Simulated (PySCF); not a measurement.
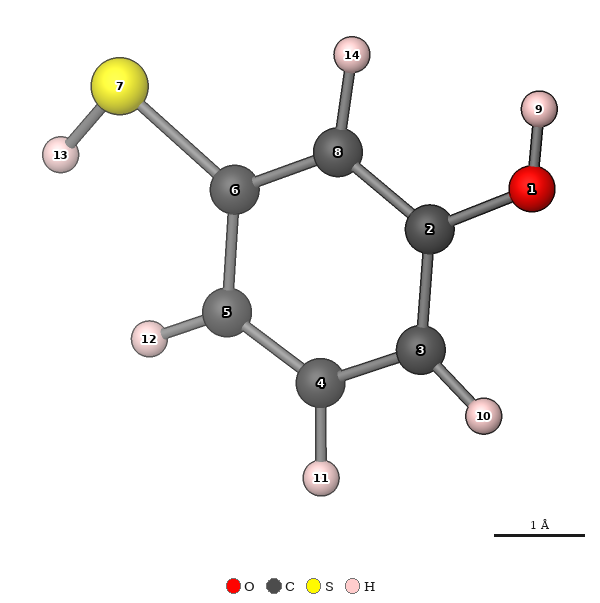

Fig. 1: The structure as given in the input (ball-and-stick view, seen at a tilt; atoms are numbered from 1 in the order of the input).

## C6H6OS: NMR shielding calculation

System: C6H6OS, SMILES Oc1cccc(S)c1.
Method: GIAO mPW1PW91/pcSseg-1 NMR shielding, non-relativistic, gas phase (PySCF 2.14.0).

The geometry comes from this level: GFN2-xTB, MD frame at 3343 fs, 500 K. Figures and captions count atoms from 1; the log counts them from 0 in places.

### Output
```
coarse grid: 12952 points
cycle   1  E = -705.3874323811  dE =  1.540e+00  |g| = 6.171e-01  |ddm| = 3.842e+00
cycle   2  E = -705.3532035083  dE =  3.423e-02  |g| = 7.689e-01  |ddm| = 1.231e+00
cycle   3  E = -705.4615296298  dE = -1.083e-01  |g| = 9.467e-02  |ddm| = 7.297e-01
cycle   4  E = -705.4632856815  dE = -1.756e-03  |g| = 4.176e-02  |ddm| = 1.446e-01
cycle   5  E = -705.4636980886  dE = -4.124e-04  |g| = 1.402e-02  |ddm| = 5.686e-02
cycle   6  E = -705.4637438375  dE = -4.575e-05  |g| = 3.928e-03  |ddm| = 1.695e-02
cycle   7  E = -705.4637473096  dE = -3.472e-06  |g| = 1.648e-03  |ddm| = 5.796e-03
final grid: 122440 points
cycle   8  E = -705.5248068961  dE = -2.535e-05  |g| = 7.180e-03  |ddm| = 3.832e-02
cycle   9  E = -705.5247943956  dE =  1.250e-05  |g| = 1.035e-02  |ddm| = 1.894e-02
cycle  10  E = -705.5248188457  dE = -2.445e-05  |g| = 8.118e-04  |ddm| = 1.115e-02
cycle  11  E = -705.5248189655  dE = -1.198e-07  |g| = 2.171e-04  |ddm| = 8.868e-04
cycle  12  E = -705.5248189759  dE = -1.034e-08  |g| = 9.656e-05  |ddm| = 3.734e-04
cycle  13  E = -705.5248189781  dE = -2.259e-09  |g| = 3.331e-05  |ddm| = 1.429e-04
cycle  14  E = -705.5248189784  dE = -2.904e-10  |g| = 4.900e-06  |ddm| = 4.070e-05
```

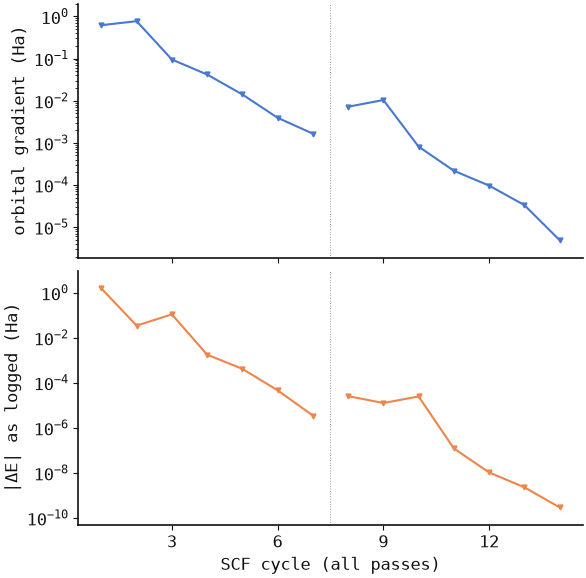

Fig. 2: Convergence of the self-consistent field: orbital gradient and size of the energy change against the SCF cycle. The dotted line marks the change from a coarse to the final integration grid. The first 7 cycles use a coarse grid, the final grid takes over at cycle 8, and the field converges after 14 cycles in all.

```
converged SCF energy = -705.5248189784

GIAO shielding tensors (ppm)
atom      isotropic    diamagn.    paramagn.     s11        s22        s33       span
  0 O      227.217     391.916    -164.699    169.083    251.241    261.326     92.242
  1 C       19.244     239.020    -219.776    -75.275     12.804    120.204    195.479
  2 C       70.799     252.999    -182.200    -15.960     61.937    166.419    182.379
  3 C       50.780     245.708    -194.929    -53.125     29.770    175.695    228.820
  4 C       59.541     256.599    -197.058    -41.235     65.001    154.858    196.093
  5 C       35.004     264.153    -229.149    -64.909     18.271    151.649    216.558
  6 S      545.468    1054.897    -509.429    324.567    472.083    839.753    515.187
  7 C       64.345     260.624    -196.279    -14.166     67.323    139.879    154.044
  8 H       29.022      38.276      -9.255     21.381     26.786     38.899     17.518
  9 H       24.991      30.886      -5.895     21.529     25.561     27.882      6.353
 10 H       24.620      23.279       1.341     20.424     26.074     27.362      6.938
 11 H       24.764      32.618      -7.854     21.821     23.121     29.348      7.527
 12 H       29.680      32.094      -2.413     22.193     28.589     38.259     16.066
 13 H       24.723      33.173      -8.450     20.016     24.399     29.755      9.738
```

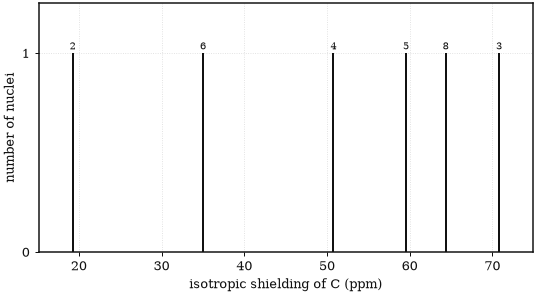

Fig. 3: Isotropic shieldings of the carbon nuclei in this fixed geometry, labelled by atom number; shielding grows to the right, so chemical shift grows to the left. The least shielded is C2 (19.2 ppm), the most shielded C3 (70.8 ppm).

This output came from the following input.

### Input file
```
{"job": {"kind": "nmr", "xc": "mPW1PW91", "basis": "pcSseg-1", "pop": false}, "charge": 0, "multiplicity": 1}
O      0.825935    -3.233381    -0.518849
C      1.848124    -2.882626    -1.298552
C      1.839917    -3.270352    -2.644028
C      2.981345    -3.039896    -3.346765
C      4.227878    -2.562547    -2.903617
C      4.214930    -2.123468    -1.536540
S      5.539910    -1.248170    -0.791226
C      3.100246    -2.407853    -0.780347
H      0.911566    -3.080992     0.368549
H      0.980209    -3.653589    -3.147036
H      2.884587    -3.370462    -4.381592
H      5.121035    -2.396863    -3.458678
H      6.328767    -1.450098    -1.752892
H      3.070923    -2.161961     0.327750
```

The first line tells a small driver script what to run in PySCF; the rest is the geometry in Å.

Launched with:
```bash
OMP_NUM_THREADS=1 python <driver script> task.json out
```

### Results in brief

```tsv
quantity	value
outcome	converged
total energy	−705.524819 hartree
HOMO	−6.36 eV
LUMO	−0.34 eV
dipole moment	0.35 D
isotropic shielding, O	227.2 ppm
isotropic shielding, C	19.2 to 70.8 ppm
isotropic shielding, S	545.5 ppm
isotropic shielding, H	24.6 to 29.7 ppm
hardware	1 CPU thread, shared host
wall time	21 s
peak memory	0.81 GiB
```

Hardware: one thread of Intel Xeon at 2.8 GHz. The machine was shared with other jobs.
